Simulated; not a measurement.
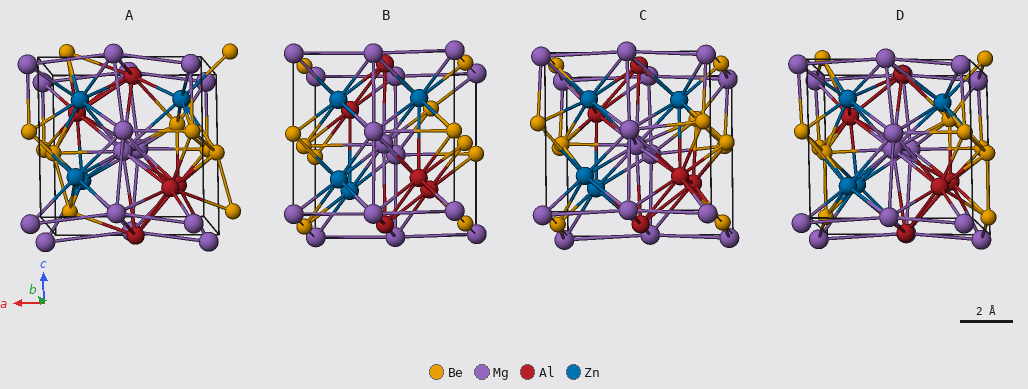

4 geometries from one relaxation of a crystal of MgBeAlZn (a generated structure, set up in P1) (coarse preliminary run), in shuffled order. A ball-and-stick model of the cell of the calculation, seen from a free direction.

Case: elements placed on the bcc lattice with unlike neighbours.

Computed with DFT PBE, scalar-relativistic, plane waves, PAW. Set-up: plane-wave cutoff 420 eV; k-point mesh 2 × 2 × 2; occupations gaussian; smearing width 0.1 eV; mesh shifted by (0.5, 0.5, 0.5); no spin polarisation; cell and atoms relaxed; force threshold 0.04 eV/Å; at most 50 steps.

Put them in the order of the run, from the start to the converged end.

Answer. B, C, D, A. They are steps 0, 5, 12, 21, at +145 meV per atom, +48.0 meV per atom, +12.2 meV per atom relative to the last. The atom that moves furthest relative to the cell is a Be atom (1.00 Å along [−3 0 2]). By element the largest moves are Be 1.00 Å, Zn 0.91 Å, Al 0.59 Å, Mg 0.55 Å. Cell: a 6.300 → 6.433 Å (+2.1 %), b 6.300 → 6.270 Å (−0.5 %), c 6.300 → 6.296 Å (−0.1 %), α 90.0° → 93.6°, β 90.0° → 87.4°, γ 90.0° → 94.8°. Volume +0.9 %. Some distances before and after: Al–Zn 4.449 → 2.871 Å, Al–Zn 2.754 → 3.760 Å, Be–Mg 2.733 → 3.624 Å, Mg–Zn 2.726 → 3.592 Å. New bonds form, among them: Zn–Zn (3.14 → 2.46 Å). Among the angles between lasting bonds that change: Zn–Be–Zn 178.2° → 123.5°, Mg–Zn–Mg 178.8° → 129.4°, Be–Al–Mg 179.2° → 133.0°. The space group stays P1 (No. 1). After 18 accepted moves (21 points after the start) the energy has fallen by 145 meV per atom. Largest force component: 1.2 eV/Å at the start, 0.032 eV/Å at the end. Pressure: 0.20 GPa at the start and −0.02 GPa at the end. The line search rejected the trial steps at points 9, 15 of the run. At 1 point the geometry stayed and the basis and grid were re-selected for the new cell (energy shift of 0.2 meV per atom at most each time). The run took 2.4 min on 4 threads of Intel(R) Xeon(R) Processor @ 2.50GHz (Skylake/Cascade Lake) (shared host), peak memory 0.7 GiB.

Limits of the set-up: the k-point mesh is coarse for a cell with partly filled bands.
